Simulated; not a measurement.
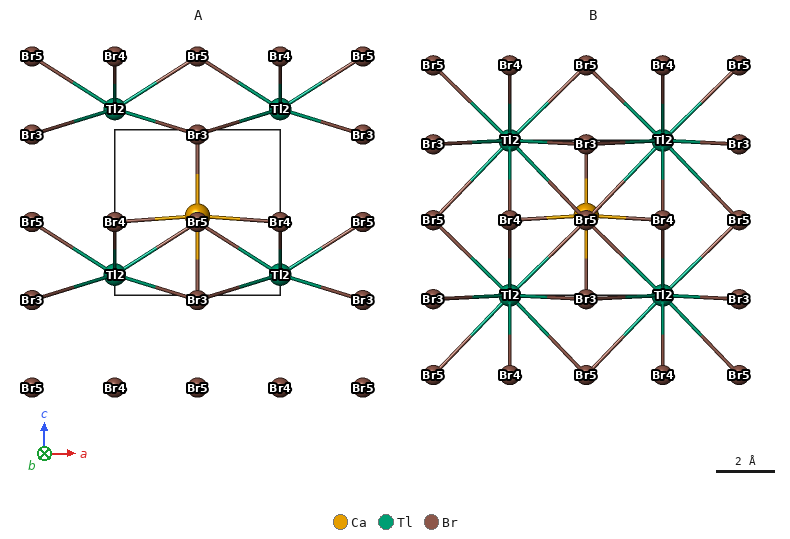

Two geometries of crystalline CaTlBr$_{3}$ (built on the tetragonal perovskite type) (coarse preliminary run), drawn at one scale. One is the start of a relaxation, the other its converged end. A ball-and-stick model of the cell of the calculation, seen along the b axis.

The calculation used DFT PBE, scalar-relativistic, plane waves, PAW. Settings: plane-wave cutoff 420 eV; k-point mesh 4 × 4 × 4; occupations gaussian; smearing width 0.1 eV; no spin polarisation; cell and atoms relaxed; force threshold 0.04 eV/Å; at most 70 steps.

Which one is relaxed?

Structure A is the relaxed one. Case: tetragonal perovskite type (P4mm, No. 99). The atom that moves furthest relative to the cell is the Tl atom (0.72 Å along +c). By element the largest moves are Tl 0.72 Å, Br 0.24 Å, Ca 0.21 Å. The drawn cell changes as follows: a = b 5.320 → 5.754 Å (+8.1 %), c 5.387 → 5.759 Å (+6.9 %); the volume changes by +25.0 %. Some distances before and after: Br–Tl 3.844 → 4.871 Å, Br–Tl 3.764 → 4.164 Å, Br–Ca 2.478 → 2.835 Å, Br–Tl 3.729 → 3.408 Å. The space group stays P4mm (No. 99). The energy falls by 0.823 eV per cell of the calculation in 7 accepted moves (8 points after the start). Largest force component: 2.1 eV/Å at the start, 0.017 eV/Å at the end. Pressure: 6.65 GPa at the start and 0.01 GPa at the end. At 1 point the geometry stayed and the basis and grid were re-selected for the new cell (energy shift of 2.8 meV per cell of the calculation at most each time). Cost: 30 s on 1 thread of Intel(R) Xeon(R) 6975P-C (Granite Rapids), with other jobs on the host, peak memory 0.43 GiB.
